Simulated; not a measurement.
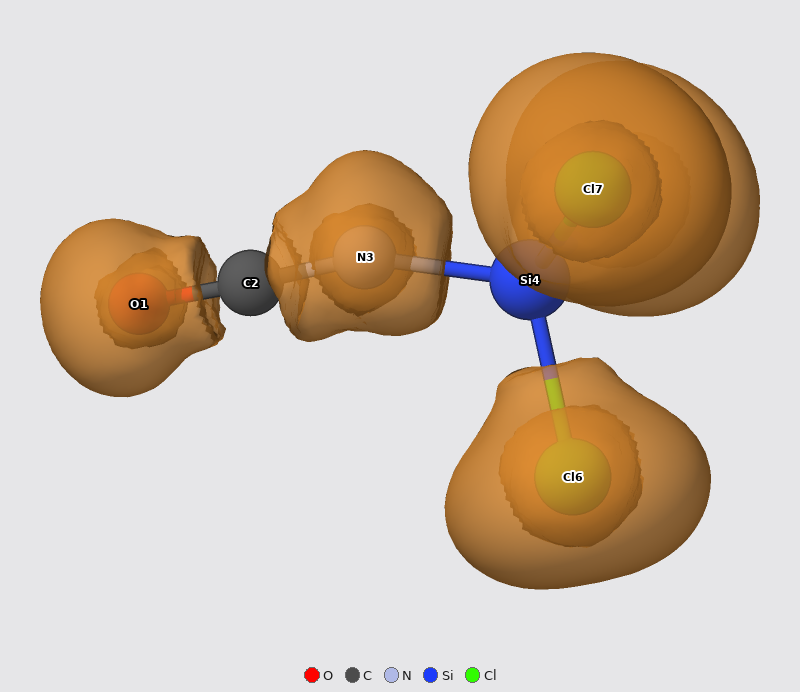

Figure. CCl₃NOSi (SMILES O=C=N[Si](Cl)(Cl)Cl). Isosurface of the electron localisation function at 0.75 (orange), seen at an oblique angle. Only the valence region is drawn (cores and ρ < 0.01 e/Å³ removed).

Geometry: PBE0-D4/def2-TZVP.

Computed with an electronic-structure code, RKS PBE0-D4/def2-TZVPP.

| atom | x (Å) | y (Å) | z (Å) |
| --- | --- | --- | --- |
| O | 0.5530 | 2.4502 | 1.7132 |
| C | 0.2434 | 1.5921 | 0.9990 |
| N | -0.1091 | 0.7335 | 0.2423 |
| Si | -0.1421 | -0.7629 | -0.5181 |
| Cl | -1.6214 | -1.8870 | 0.2784 |
| Cl | 1.6299 | -1.7102 | -0.2730 |
| Cl | -0.4926 | -0.4838 | -2.4876 |

### Describe the localisation domains.

The surface consists of three regions on Cl in which the atom's valence shell and bonds are merged, one region on N in which the atom's valence shell and bonds are merged and one region on O in which the atom's valence shell and bonds are merged.

Values along some short contacts:
C–O (1.16 Å): the ELF peaks at about 0.85 between the atoms (a short, multiple covalent bond). C–N (1.20 Å): the ELF peaks at about 0.85 between the atoms; a short, multiple covalent bond.

Cost: the PBE0-D4/def2-TZVPP single point behind this (7 atoms in its input) took 2.5 s on 4 threads of Intel Xeon 6975P-C. The command was `dft run in.yaml --threads 4 --pin off --events-out ev --progress --plain --max-ram 10444MiB`. The host was shared with other jobs. The program was a development build.
